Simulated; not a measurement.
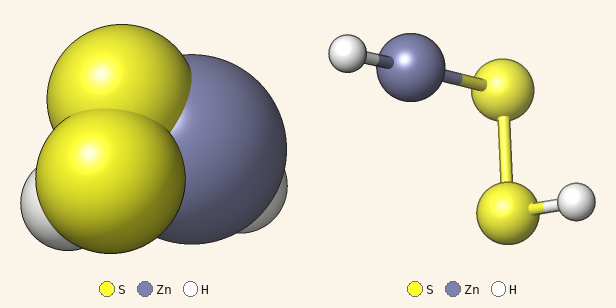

Two views of one molecule.

**Count the atoms of each element.**

H2S2Zn, 5 atoms: 2 hydrogen, 2 sulfur and 1 zinc.

**Which point group does it belong to?**

C1.

**What is its SMILES?**

S[S][ZnH]

**Count the bonded pairs by element.**

1 S–S, 1 S–Zn, 1 S–H, 1 Zn–H.

**How many sets of symmetry-equivalent atoms are there?**

5: 1 S, 1 S, 1 Zn, 1 H, 1 H.

The parts below concern this one geometry. Atoms keep their numbers from picture to picture. Computed geometry: PBE0-D4/def2-TZVP optimisation. No frequency run is at hand to confirm it as a minimum.

**Geometry**

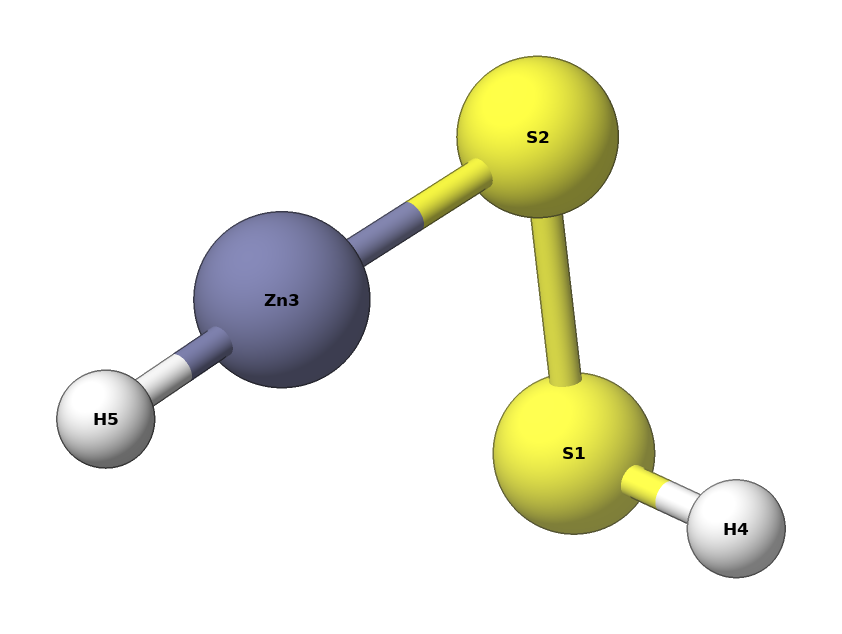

The atoms are numbered. No frequency run is at hand to confirm it as a minimum.

Give the bond lengths.

```json
{"bond": "S1–S2", "length (Å)": "2.092"}
{"bond": "S1–H4", "length (Å)": "1.347"}
{"bond": "S2–Zn3", "length (Å)": "2.184"}
{"bond": "Zn3–H5", "length (Å)": "1.528"}
```

**Charges**

The questions are on Mulliken charges. No frequency run is at hand to confirm it as a minimum. Method: RKS PBE0-D4/def2-TZVP.

**Which atom carries the highest charge (most positive or least negative)?**

Zn3 (0.28 e).

**And the lowest?**

S2 (−0.26 e).

List the Mulliken charges.

| atom | value (e) |
| --- | --- |
| S1 | −0.17 |
| S2 | −0.26 |
| Zn3 | 0.28 |
| H4 | 0.18 |
| H5 | −0.03 |

**Dipole moment**

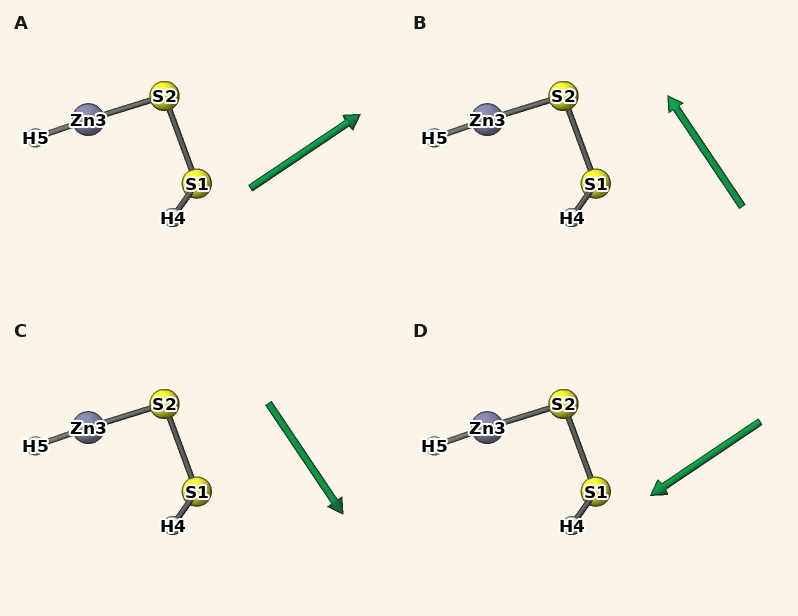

The same molecule four times, each with an arrow. No frequency run is at hand to confirm it as a minimum. Level of theory: RKS PBE0-D4/def2-TZVP.

**Which arrow points along the dipole moment, from the negative to the positive end?**

D. The dipole moment is 1.12 D; it points from the side of S2 to the side of H5 (the outermost atoms at the two ends).

**Electronic properties**

No frequency run is at hand to confirm it as a minimum. Properties computed with RKS PBE0-D4/def2-TZVPP.

**Give the HOMO energy (Kohn–Sham orbital) at this level.**

−6.98 eV.

**Estimate the LUMO energy (Kohn–Sham orbital).**

−1.22 eV.

Mulliken values depend strongly on the basis set and can even reverse the polarity of a bond.

Wall-clock times with 5 atoms in the input: PBE0-D4/def2-TZVPP, 3.2 s; PBE0-D4/def2-TZVP relaxation, 31 s. They ran on 2 threads of Arm Neoverse V2. Launch command: `dft run in.yaml --threads 2 --pin off --events-out ev --progress --plain --max-ram 4352MiB`. The times give a sense of scale, and aren't a controlled comparison. The hosts were shared, and the program was a development build.
